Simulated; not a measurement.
# AlAs in GaAs: predicting the transmission of electrons through a thicker layer

**Method.** Plane waves with PAW datasets, PBE. A layer of AlAs (zinc blende 001) is set into GaAs (zinc blende 001), which serves as both leads, on a net of side 4.066 Å (strains of 0.0 % for the lead and +0.4 % for the layer, against typed lattice constants near PBE's), with spacings from relaxations of each crystal; the joins are as laid, not relaxed. T is the transmission of one spin for electrons 0.15 eV into the lead's conduction band (from the first grid energy with a channel), at the zone centre across the current, summed over the channels open there; d is the cell's length less the lead's stretch. The conduction offset, layer less lead, is +0.85 eV between the band edges, whatever their valley.

Runs in hand:

| stack (planes) | d (Å) | T |
| --- | --- | --- |
| GaAs 12 / AlAs 2 | 2.86 | 0.906 |
| GaAs 12 / AlAs 6 | 8.57 | 0.431 |
| GaAs 12 / AlAs 8 | 11.42 | 0.267 |

Q: A further stack, GaAs 12 / AlAs 12, has d = 17.12 Å. Fit T ∝ exp(−βd) to the rows shown and predict its T.

**Worked fit.** Take y = ln T: −0.10, −0.84 and −1.32. The means are d = 7.62 Å and y = −0.75; Σ(Δd Δy) = −5.36 and Σ(Δd)² = 38.00, so the slope is −0.141 Å⁻¹ (β = 0.141 Å⁻¹). At d = 17.12 Å, y = −0.75 − 0.141 × 9.50 = −2.09, or T = 0.123.

**The withheld run.** The run gave T = 0.0821. The prediction is 1.5 times that, too high by 50 %. Step by step the slopes are 0.13, 0.17 and 0.21 Å⁻¹, rising with thickness. How much of this is a real bend and how much error of the rows wasn't traced.

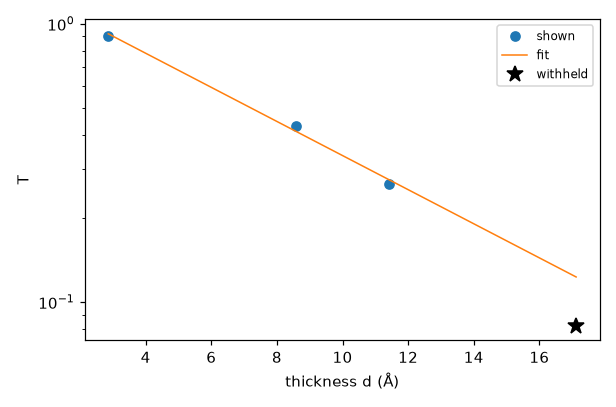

Fit and withheld run.

**Limits.** The energy is tied to a grid of 0.05 eV, and to each cell's own Fermi level, so its depth in the band drifts by up to a step between stacks, which bends ln T. Semilocal functionals make gaps too small, often by an eV or more, which enters masses, offsets and β. No spin-orbit coupling. Series are chosen for lead steps under 40 meV (30 for wells), a barrier that blocks and a steady trend in the rows shown; the data set holds 236 series of this kind, and not all pass.

Wall times in the study that this comes from, which may hold more runs than are used here (PBE), all on 4 threads of Arm Neoverse V1, shared host:

| run | formula | atoms | k-mesh | cutoff | wall time |
| --- | --- | --- | --- | --- | --- |
| cell relaxation | GaAs | 4 | 6×6×4 | 420 eV | 6 s |
| SCF and bands | GaAs | 4 | 6×6×4 | 420 eV | 9.4 s |
| cell relaxation | AlAs | 4 | 6×6×4 | 420 eV | 4.3 s |
| SCF and bands | AlAs | 4 | 6×6×4 | 420 eV | 6.7 s |
| SCF and transmission | AlGa6As7 | 14 | 6×6×1 | 420 eV | 37 s |
| SCF and transmission | AlGa2As3 | 18 | 6×6×1 | 420 eV | 59 s |
| SCF and transmission | Al2Ga3As5 | 20 | 6×6×1 | 420 eV | 56 s |
| SCF, transmission and DOS | AlGaAs2 | 24 | 6×6×1 | 420 eV | 78 s |
| align-bands (post-processing) | AlGaAs2 | 24 | – | – | 0.1 s |
| relaxation of atoms | AlGaAs2 | 24 | 6×6×1 | 420 eV | 69 s |
| SCF and transmission | AlGaAs2 | 24 | 6×6×1 | 420 eV | 72 s |
